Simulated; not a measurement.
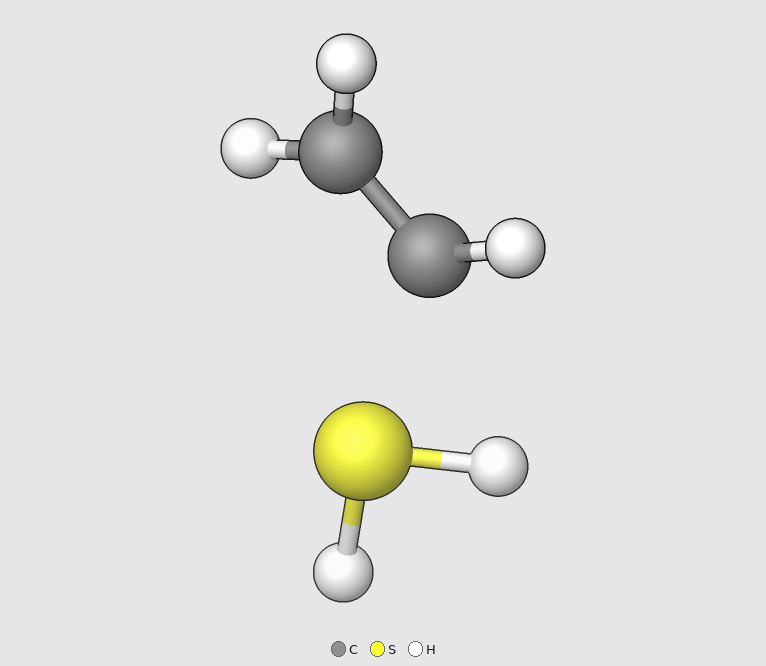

Charge −1, singlet. The computed structure is the end point of a PBE-D4/def2-SVPD optimisation. No frequency run is at hand to confirm it as a minimum. Method: RKS PBE-D4/def2-SVPD.

Give the dispersion correction at this level.

−13.7 kJ/mol.

The run behind this (8 atoms in its input) took 43 s (wall time) on 2 threads of Arm Neoverse V2. The host was shared, so the time is rough. The program was a development build.
